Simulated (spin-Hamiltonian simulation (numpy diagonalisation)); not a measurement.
# Simulated EPR of an O⁻ hole

This powder spectrum is simulated, not measured: a spin Hamiltonian for a hole on one oxygen ion (O⁻) with chosen parameters was diagonalised for many field directions at 9.4 GHz.

Parameters: spin S = 1/2; g⊥ = 2.0406 and g∥ = 2.0017; A⊥(¹⁷O) = 53.0 MHz and A∥(¹⁷O) = −320 MHz for the 0.04 % of O atoms that are ¹⁷O; line width 0.38 mT from peak to peak.

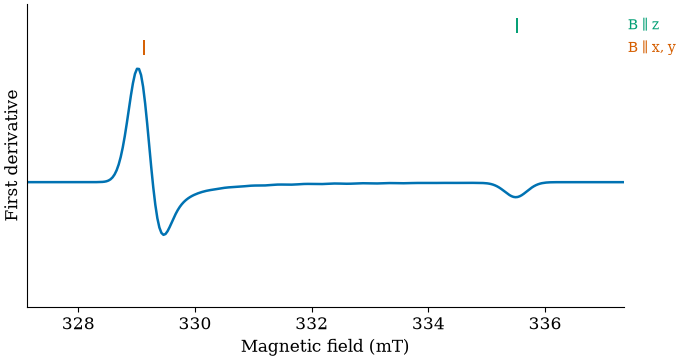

The marks above the curve show where single crystallites absorb with the field along the named axis, hyperfine splitting left out. The main signal is spread out because g depends on direction. It starts near 329.1 mT, where crystallites with the axis of largest g (2.0406) along the field absorb, and ends near 335.5 mT (g = 2.0017). Only 0.04 % of O atoms are ¹⁷O, so its hyperfine splitting of 1.9 to 11 mT leaves no more than faint satellites.
